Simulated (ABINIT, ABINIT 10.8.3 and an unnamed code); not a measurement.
**CuI (Marshite): Bethe-Salpeter spectra with ABINIT**

Aim: follow the lowest exciton of CuI (Marshite) as the mesh is refined.

Program: ABINIT 10.8.3 and the unnamed code. Level of theory: PBE and many-body steps on it, plane waves. Results are calculated unless marked as measured.

The database entry behind the starting cell differs from later determinations by our own check (about 0.15 % long (mineral sample)), so it need not match the best structure at ambient conditions.

In doubt: a PseudoDojo file used here is known to give poor structures and forces, which bears on pressures, cells, forces and phonons.

## Step 1: Starting point

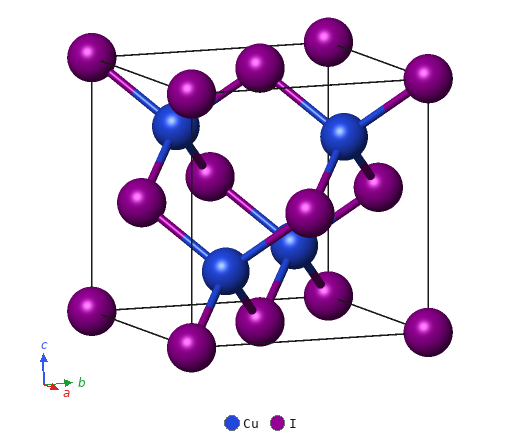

The cell as given, slightly off an axis (copper blue, iodine purple). This picture shows the conventional cell, with its axes. Bonds to atoms that aren't drawn are left out. Some periodic images of atoms are drawn too.

The cell and positions come from the Crystallography Open Database and are kept as given unless a step says otherwise. Spin-orbit coupling is left out unless a step names it.

## Step 2: Empty states on the mesh, 4×4×4 mesh, 239 bands

This step: ABINIT 10.8.3; DFT, PBE, plane waves, norm-conserving pseudopotentials.

The sums over transitions need many empty states on a uniform mesh; this step solves for them.

run.abi reads:

```
acell 3*1.0 Angstrom
rprim 
  0.000000000000 3.031500000000 3.031500000000
  3.031500000000 -0.000000000000 3.031500000000
  3.031500000000 3.031500000000 0.000000000000
ntypat 2
znucl 29 53
natom 2
typat 1 2
xred 
  0.250000000000 0.250000000000 0.250000000000
  0.000000000000 0.000000000000 0.000000000000
pp_dirpath "pseudos"
pseudos "Cu.upf, I.upf"
ecut 42
ngkpt 4 4 4
nshiftk 1
shiftk 0 0 0
kptopt 1
chksymbreak 0
irdden 1
istwfk *1
nband 239
prtvol 0
optdriver 6
gwr_task "HDIAGO"
paral_kgb 0
occopt 1
indata_prefix "in"
outdata_prefix "out"
tmpdata_prefix "tmp"
```

Run with:

```bash
$ OMP_NUM_THREADS=1 mpirun -n 8 abinit run.abi > log
```

Log:

```text
.Version 10.8.3 of ABINIT. v10.8.2 released Aug 2026.

 Symmetries : space group F-4 3 m (#216); Bravais cF (face-center cubic)
[... echo of the input left out ...]
== DATASET  1 ==================================================================
-   mpi_nproc: 8, omp_nthreads: 1 (-1 if OMP is not activated)

--- !DatasetInfo
iteration_state: {dtset: 1, }
dimensions: {natom: 2, nkpt: 8, mband: 239, nsppol: 1, nspinor: 1, nspden: 1, mpw: 4916, }
cutoff_energies: {ecut:  42.0, pawecutdg:  -1.0, }
[...]
Direct band gap semiconductor
 Fundamental gap:     1.093 (eV)
   VBM:     3.896 (eV) at k: [ 0.0000E+00,  0.0000E+00,  0.0000E+00]
   CBM:     4.989 (eV) at k: [ 0.0000E+00,  0.0000E+00,  0.0000E+00]
 Direct gap:         1.093 (eV) at k: [ 0.0000E+00,  0.0000E+00,  0.0000E+00]

== END DATASET(S) ==============================================================
================================================================================

 -outvars: echo values of variables after computation  --------
           etotal      0.0000000000E+00
            nband         239
             nkpt           8
          spgroup         216
 [... the other variables as echoed above ...]

 Calculation completed.
```

The job ended after 3.5 min (8 MPI ranks of Arm Neoverse V1, shared host; peak memory 11 GiB).

Numbers from this step:

- gap: 1.093 eV
- k of the valence top: 0, 0, 0
- k of the conduction bottom: 0, 0, 0
- least direct gap: 1.093 eV
- k points computed: 8
- lowest point of the top converged band, above the valence top: 133.6907 eV

On this mesh the gap is 1.093 eV.

The density comes from a self-consistent run that is not shown.

## Step 3: Screening, 4×4×4 mesh, 231 bands, screening to 209.5 eV

The RPA dielectric matrix is built and inverted for each q.

This step: RPA screening on PBE, plane waves, norm-conserving pseudopotentials.

Changes to run.abi since step 2:

```diff
@@ -20,10 +20,11 @@
 chksymbreak 0
-irdden 1
 istwfk *1
-nband 239
-prtvol 0
-optdriver 6
-gwr_task "HDIAGO"
-paral_kgb 0
 occopt 1
+irdwfk 1
+optdriver 3
+nband 231
+ecuteps 7.7
+inclvkb 2
+awtr 1
+symchi 1
 indata_prefix "in"
```

Log:

```text
.Version 10.8.3 of ABINIT. v10.8.2 released Aug 2026.

 Symmetries : space group F-4 3 m (#216); Bravais cF (face-center cubic)
[... echo of the input left out ...]
== DATASET  1 ==================================================================
-   mpi_nproc: 8, omp_nthreads: 1 (-1 if OMP is not activated)

--- !DatasetInfo
iteration_state: {dtset: 1, }
dimensions: {natom: 2, nkpt: 8, mband: 231, nsppol: 1, nspinor: 1, nspden: 1, mpw: 4916, }
cutoff_energies: {ecut:  42.0, pawecutdg:  -1.0, }
[...]
--------------------------------------------------------------------------------
[... chi0 elements left out ...]
 For q-point:  0.000010 0.000020 0.000030
  dielectric constant =  10.2233
  dielectric constant without local fields =  10.9015

  Average fulfillment of the sum rule on Im[epsilon] for q-point    1 :     68.04  [%]
[... wings left out ...]
  q-point number  2        q = ( 0.250000, 0.000000, 0.000000) [r.l.u.]
--------------------------------------------------------------------------------
[... chi0 elements left out ...]
  Average fulfillment of the sum rule on Im[epsilon] for q-point    2 :     75.76  [%]

 [... 6 further q-points ...]
```

Elapsed: 3.7 min, on 8 MPI ranks; peak memory 2.9 GiB; 27 min of CPU time.

This step gave:

| Quantity | Value |
| --- | --- |
| ε∞ with local fields, on this mesh, along the program's q direction | 10.22 |
| the same without local fields | 10.90 |
| plasma frequency | 25.37 eV |
| plane waves in the screening matrix | 387 |

Local fields lower ε∞ by 6 %.

## Step 4: Self-energy, 4×4×4 mesh, 231 bands, screening to 209.5 eV

The self-energy is evaluated for the states that the input lists, and the levels follow from it, in one-shot runs by the linearised quasiparticle equation.

This step: G0W0 on PBE, plane waves, norm-conserving pseudopotentials.

Changes to run.abi since step 3:

```diff
@@ -23,8 +23,15 @@
 irdwfk 1
-optdriver 3
+optdriver 4
 nband 231
+gwcalctyp 0
+ecutsigx 42
+symsigma 1
+nkptgw 1
+kptgw 
+  0.0000000000 0.0000000000 0.0000000000
+bdgw 
+  11 17
 ecuteps 7.7
-inclvkb 2
-awtr 1
-symchi 1
+irdscr 1
+ppmodel 1
 indata_prefix "in"
```

Log:

```text
.Version 10.8.3 of ABINIT. v10.8.2 released Aug 2026.

 Symmetries : space group F-4 3 m (#216); Bravais cF (face-center cubic)
[... echo of the input left out ...]
== DATASET  1 ==================================================================
-   mpi_nproc: 8, omp_nthreads: 1 (-1 if OMP is not activated)

--- !DatasetInfo
iteration_state: {dtset: 1, }
dimensions: {natom: 2, nkpt: 8, mband: 231, nsppol: 1, nspinor: 1, nspden: 1, mpw: 4916, }
cutoff_energies: {ecut:  42.0, pawecutdg:  -1.0, }
[...]
15   8.755  -9.970  -5.573  -4.225   0.804  -0.244  -9.832   0.138   8.893
       16   8.755  -9.970  -5.573  -4.225   0.804  -0.244  -9.832   0.138   8.893
       17   8.755  -9.970  -5.573  -4.225   0.804  -0.244  -9.832   0.138   8.893

== END DATASET(S) ==============================================================
================================================================================

 -outvars: echo values of variables after computation  --------
           etotal      0.0000000000E+00
            nband         231
             nkpt           8
          spgroup         216
 [... the other variables as echoed above ...]

 Calculation completed.
```

The job ended after 25 s (8 MPI ranks; peak memory 2.8 GiB).

Numbers from this step:

```yaml
g0w0_gap_on_the_points_computed: 1.573 eV
starting_gap_on_the_mesh: 1.093 eV
k_of_the_valence_top: 0, 0, 0
k_of_the_conduction_bottom: 0, 0, 0
least_direct_g0w0_gap_on_the_computed_points: 1.573 eV
```

The gap on the mesh goes from 1.09 eV to 1.57 eV, a correction of +0.48 eV.

The gap opens by 0.480 eV; the next steps shift the empty bands rigidly by 0.480 eV.

## Step 5: Excitons

Optical absorption needs the electron-hole interaction, solved here in a basis of vertical transitions on the mesh.

This step: Bethe-Salpeter equation on PBE with a scissors shift, plane waves, norm-conserving pseudopotentials.

Changes to run.abi since step 4:

```diff
@@ -23,15 +23,17 @@
 irdwfk 1
-optdriver 4
-nband 231
-gwcalctyp 0
-ecutsigx 42
-symsigma 1
-nkptgw 1
-kptgw 
-  0.0000000000 0.0000000000 0.0000000000
-bdgw 
-  11 17
-ecuteps 7.7
+optdriver 99
+bs_calctype 1
+mbpt_sciss 0.480 eV
+bs_loband 6
+nband 17
+bs_exchange_term 1
+bs_coulomb_term 11
+bs_coupling 0
+bs_algorithm 1
+bs_freq_mesh 0 8 0.05 eV
+zcut 0.15 eV
+ecuteps 4
+ecutwfn 21
+inclvkb 2
 irdscr 1
-ppmodel 1
 indata_prefix "in"
```

Log:

```text
.Version 10.8.3 of ABINIT. v10.8.2 released Aug 2026.

 Symmetries : space group F-4 3 m (#216); Bravais cF (face-center cubic)
[... echo of the input left out ...]
== DATASET  1 ==================================================================
-   mpi_nproc: 8, omp_nthreads: 1 (-1 if OMP is not activated)

--- !DatasetInfo
iteration_state: {dtset: 1, }
dimensions: {natom: 2, nkpt: 8, mband: 17, nsppol: 1, nspinor: 1, nspden: 1, mpw: 1759, }
cutoff_energies: {ecut:  21.0, pawecutdg:  -1.0, }
electrons: {nelect:   2.60000000E+01, charge:   0.00000000E+00, occopt:   1.00000000E+00, tsmear:   1.00000000E-02, }

 Exciton: Calculation of dielectric properties by solving the Bethe-Salpeter equation
 in frequency domain and reciprocal space on a transitions basis set.
 Based on a program developed by L. Reining, V. Olevano, F. Sottile,
 S. Albrecht, and G. Onida. Incorporated in ABINIT by M. Giantomassi.

.Using double precision arithmetic ; gwpc =  8

[... cell and pseudopotentials left out ...]
--------------------------------------------------------------------------------

 ==== K-mesh for the wavefunctions ====
 Number of points in the irreducible wedge :     8
[... list of points left out ...]
 Together with 24 symmetry operations and time-reversal symmetry
 yields    64 points in the full Brillouin Zone.

 ==== Q-mesh for the screening function ====
 Number of points in the irreducible wedge :     8
[... list of points left out ...]
 Together with 24 symmetry operations and time-reversal symmetry
 yields    64 points in the full Brillouin Zone.

 vcoul_init : cutoff-mode = AUXILIARY_FUNCTION
 q-points for optical limit:   1
     1)      0.000010    0.000020    0.000030
 setmesh: FFT mesh size selected  =    24x   24x   24
          total number of points  =        13824

 ==== Fundamental parameters for the solution of the Bethe-Salpeter equation: ====
 Algorithm: Direct diagonalization.
 Dimension of the v, W matrices,  npweps  = 137
 Cutoff for the wavefunctions,    npwwfn  = 1759
 Number of k-points in the IBZ,   nkibz   = 8
 Highest empty band included,     nband   = 17
 === Spin UP ===
 Number of resonant transitions          2048
 Lowest occupied state                   6
 Highest occupied state                  13
 Lowest unoccupied state                 14
 Highest unoccupied state                17
 Minimum frequency [eV]           Emin    =   0.00
 Maximum frequency [eV]           Emax    =   8.00
 Frequency step [eV]              dE      =   0.05
 Lorentzian broadening [eV]       eta     =   0.15
 RPA L0 with KS energies and KS wavefunctions
 Scissors operator energy [eV] =          0.48
 Local fields effects (v term) included
 Excitonic effects (W term) included
 Full W_GG' included
 W is read from an external SCR file
 Resonant-only calculation (Hermitian case)

 Calculating epsilon_Macro(q-->0,w), along the following directions:
 q = (  1.052800  0.000000  0.000000) [r.l.u.]
 q = (  0.000000  1.052800  0.000000) [r.l.u.]
 q = (  0.000000  0.000000  1.052800) [r.l.u.]
 q = (  0.000000  0.911752  0.911752) [r.l.u.]
 q = (  0.911752  0.000000  0.911752) [r.l.u.]
 q = (  0.911752  0.911752  0.000000) [r.l.u.]
 Number of electrons calculated from density =   25.9001; Expected =   26.0000
 average of density, n =  0.068881
 r_s =    1.5133
 omega_plasma =   25.3167 [eV]

. Writing resonant excitonic Hamiltonian on file out_BSR; file size=   0.03 [Gb].
 Direct diagonalization of the resonant excitonic Hamiltonian, Matrix size= 2048
. Using LAPACK sequential version.
 Excitonic eigenvalues in eV up to n=   32
   1.30356   1.30441   1.30480   2.66528   2.67931   2.67946   2.80628   2.80644
   2.80674   2.81767   2.81814   2.83351   2.83362   2.83812   2.83851   2.83886
   2.84985   2.84999   2.85024   3.04662   3.04670   3.05681   3.05708   3.05745
   3.06094   3.06115   3.06315   3.12818   3.12832   3.61277   3.61498   3.63219

 First excitonic eigenvalue=    1.30 [eV]
 Last  excitonic eigenvalue=   15.68 [eV]

 GW  direct gap       1.57  0.00 [eV]
 EXC direct gap       1.30  0.00 [eV]
 EXC binding energy   0.27  0.00 [eV]

 Excitonic eigenvalues up to the GW energy gap [eV]
  1 (  1.30  0.00)
  2 (  1.30  0.00)
  3 (  1.30  0.00)

 Macroscopic dielectric function:
 omega [eV] <KS_RPA_nlf>  <GW_RPA_nlf>  <BSE>
   0.0000  10.3725   0.0000   8.7945   0.0000  10.3498   0.0000
   0.0500  10.3796   0.0461   8.7973   0.0177  10.3555   0.0359
   0.1000  10.4013   0.0932   8.8059   0.0355  10.3727   0.0722
   0.1500  10.4378   0.1423   8.8203   0.0536  10.4016   0.1097
   0.2000  10.4898   0.1945   8.8406   0.0724  10.4426   0.1489
   0.2500  10.5584   0.2514   8.8671   0.0918  10.4962   0.1904
   0.3000  10.6450   0.3144   8.9000   0.1122  10.5633   0.2350
   0.3500  10.7514   0.3857   8.9395   0.1338  10.6449   0.2837
   0.4000  10.8799   0.4679   8.9862   0.1569  10.7423   0.3376
   0.4500  11.0335   0.5648   9.0406   0.1819  10.8570   0.3981

 Writing KS-RPA macroscopic dielectric function without local fields to file: out_RPA_NLF_MDF
 Writing GW-RPA macroscopic dielectric function without local fields to file: out_GW_NLF_MDF
 Writing EXC Macroscopic dielectric function to file: out_EXC_MDF

== END DATASET(S) ==============================================================
================================================================================

 -outvars: echo values of variables after computation  --------
           etotal      0.0000000000E+00
            nband          17
             nkpt           8
          spgroup         216
 [... the other variables as echoed above ...]

 Calculation completed.
```

The job ended after 3.2 min (8 MPI ranks; peak memory 0.77 GiB; 22 min of CPU time).

Numbers from this step:

| Property | Result |
| --- | --- |
| direct gap of the transition levels | 1.573 eV |
| transitions in the window | 2048 |
| first strong exciton (over a fiftieth of the strongest listed) | 1.304 eV |
| lowest state | 1.304 eV |
| binding of the lowest state below the direct gap | 0.2694 eV |
| Coulomb term of one mesh cell | 0.2618 eV |

The binding is 1.0 times the screened Coulomb term of one mesh cell (0.26 eV), so it is not shown settled.

The lowest state lies at 1.304 eV, 0.269 eV under the direct gap.

Lines within 3 meV are set at the lowest of them, and the highest group, which the list may cut short, is left out; lines within 3 meV are set at the lowest of them, and the highest group, which the list may cut short, is left out. Lines of the exciton spectrum (strongest = 100):

```
position (eV)  lines merged  oscillator strength, relative
        1.304             3                            100
        2.665             1                             34
        2.679             2                             62
        2.806             3                            0.0
        2.818             2                            0.2
```

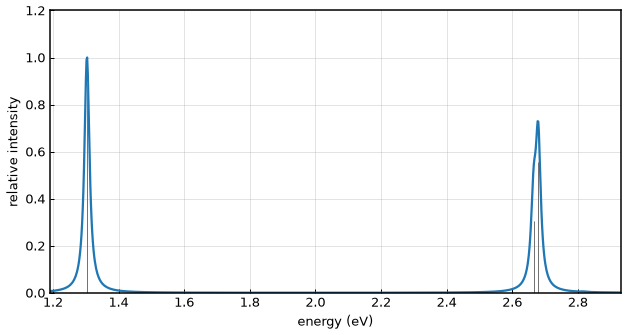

The exciton spectrum, broadened with Lorentzians of width 0.019 eV; bars mark the lines.

The ε₂ has structure finer than the step of the table below, so its rows give means over 0.5 eV, whole bins alone (the curve runs from 0 to 7.95 eV). Peaks (eV: height): BSE 1.30: 15.4, 2.70: 14.8, 4.25: 11.2, 5.90: 13.8, 7.10: 9.97; no electron-hole interaction 1.55: 11.9, 3.10: 12.2, 4.75: 16.2, 6.30: 15.9, 7.35: 14.7; Kohn-Sham, no shift 1.10: 12.1, 2.60: 12.3, 4.25: 16.3, 5.80: 15.7, 6.90: 14.6.

Mean over the three Cartesian directions of q; broadening 0.15 eV; transition window only. Limits: finite bands, cutoff and mesh; d shell near the gap, gap tends to lie low; no spin-orbit coupling; exciton not shown settled in the k mesh. The ε₂ by photon energy; means over each step:

```
photon energy (eV)    BSE  no electron-hole interaction  Kohn-Sham, no shift
               0.5  0.518                         0.221                0.812
               1.0   4.48                         0.976                 7.18
               1.5   7.52                          7.38                 2.25
               2.0   1.67                          2.10                 1.33
               2.5   7.97                          1.41                 7.63
               3.0   5.28                          7.91                 4.40
               3.5   2.45                          4.13                 2.16
               4.0   7.40                          2.22                 9.65
               4.5   8.83                          10.2                 8.77
               5.0   5.67                          8.35                 3.91
               5.5   3.96                          3.81                 5.57
               6.0   9.94                          6.05                 10.7
               6.5   5.37                          10.4                 6.57
               7.0   8.55                          6.79                 10.9
               7.5   3.61                          10.7                 3.40
```

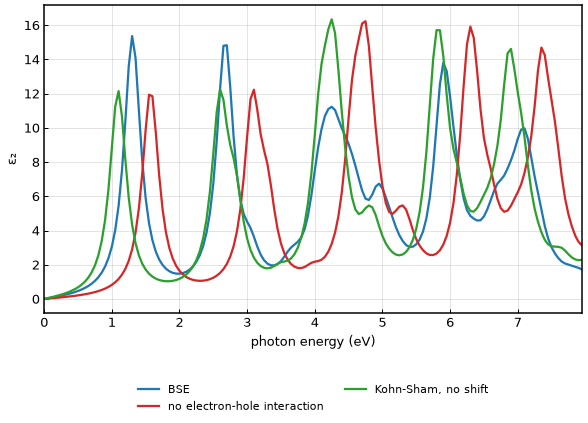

ε₂ against photon energy.

(Part 1 of 3 ends here.)

[Paths, hosts, dates, memory and timing lines, banners, echoed tables and standing remarks are left out of the program output.]

[Logs are printed without paths, hosts, clocks, repeated set-up lines and the standing remarks that a program may print on its own settings, such as how far it seeks lower states.]

[Runs of the session that timed out or met a known fault of the program may be left out.]

[Hosts, paths, dates, database ids (printed as entryN), source tags and the programs' standing remarks are cut or masked in the printed files.]

[G0W0 gaps are taken among the corrected bands and points alone; a level outside them can change the order at an edge.]

[Where the unnamed code stands beside ABINIT at settings called matched, ABINIT's density can come from a denser mesh and the files from another edition; pairs whose starting gaps differed by over 0.03 eV were left out, so agreement reads better than it is.]
